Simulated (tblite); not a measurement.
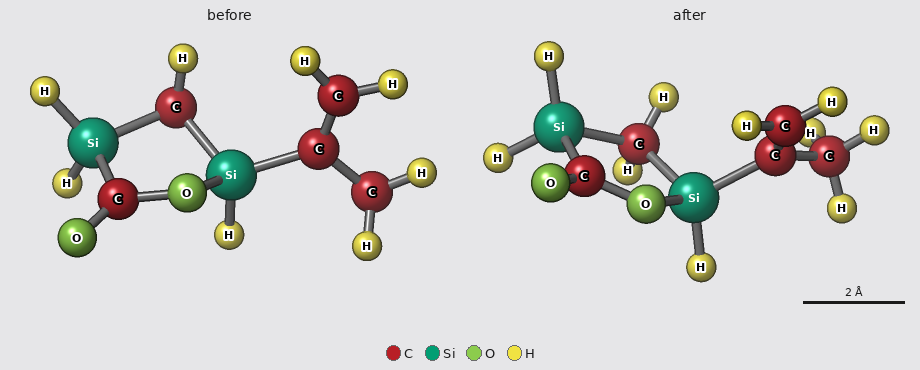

The structure of C5H10O2Si2 before (left) and after (right) a relaxation, at one scale.

Style: ball-and-stick. Shown face on.

These are results of GFN2-xTB geometry optimisation, gas phase (tblite 0.8.0), not measurements. 

**Describe what moved and what it gained.**

The largest move after the best rigid fit is that of an H atom, 1.63 Å. By element the largest moves are H 1.63 Å, O 1.23 Å, C 0.93 Å, Si 0.46 Å. Near-neighbour distances that change, for instance: C–Si 1.838 → 1.926 Å, O–Si 1.725 → 1.648 Å, C–O 1.277 → 1.201 Å, C–Si 1.818 → 1.882 Å. Bond angles that change, for instance: Si–O–C 111.5° → 122.4°, H–C–H 113.7° → 106.0°, C–Si–H 106.7° → 114.2°. Among other motions, torsion angles change about C–Si by about 50°, O–Si by about 45°, C–Si by about 40°. Over 221 geometry steps the energy falls by 22.2 kcal/mol. The run took 7.2 s on 1 thread of Intel(R) Xeon(R) Processor @ 2.50GHz, on a shared host.
